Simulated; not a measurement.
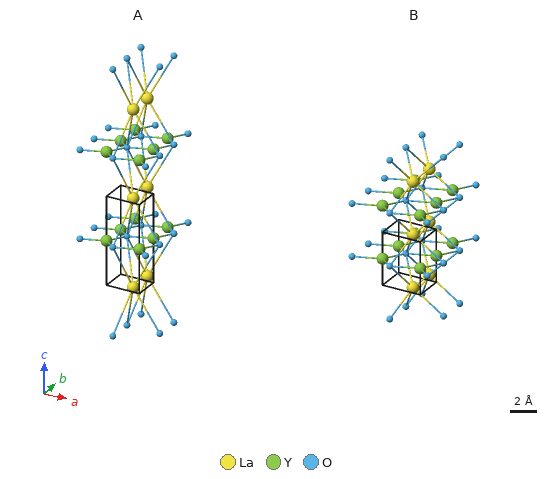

Two geometries of solid LaYO (a generated structure, set up in P-6m2), drawn at one scale. One is the start of a relaxation, the other its converged end. Style: ball-and-stick. Shown: the cell of the calculation, repeated 1 × 2 × 2 with one cell outlined, slightly off an axis.

Level of theory: DFT PBE, scalar-relativistic, plane waves, PAW. (plane-wave cutoff 420 eV; k-point mesh 12 × 12 × 12; occupations gaussian; smearing width 0.1 eV; no spin polarisation; cell and atoms relaxed; force threshold 0.01 eV/Å; at most 80 steps)

**Which one is relaxed?**

Structure A is the relaxed one. After 19 accepted moves (24 points after the start) the energy has fallen by 2.254 eV per cell of the calculation. All forces vanish by symmetry, so only the cell relaxes. The pressure goes from −0.40 to 0.00 GPa. The line search rejected the trial step at point 16 of the run, counted from 0. The SCF was repeated 4 times at an unchanged geometry on a basis and grid sized afresh for the cell, which shifted the energy by 0.380 eV per cell of the calculation at most. The atoms keep their places relative to the cell (all moves are under 0.005 Å). The volume changes by +27.8 %, with a = b 4.279 → 3.733 Å (−12.8 %), c 4.225 → 7.091 Å (+67.8 %). Some distances before and after: La–O 3.251 → 4.149 Å, La–Y 3.251 → 4.149 Å, O–Y 2.470 → 2.155 Å. The space group stays P-6m2 (No. 187). Cost: 4.3 min on 1 thread of Intel(R) Xeon(R) Platinum 8559C (Emerald Rapids), with other jobs on the host, peak memory 0.63 GiB.
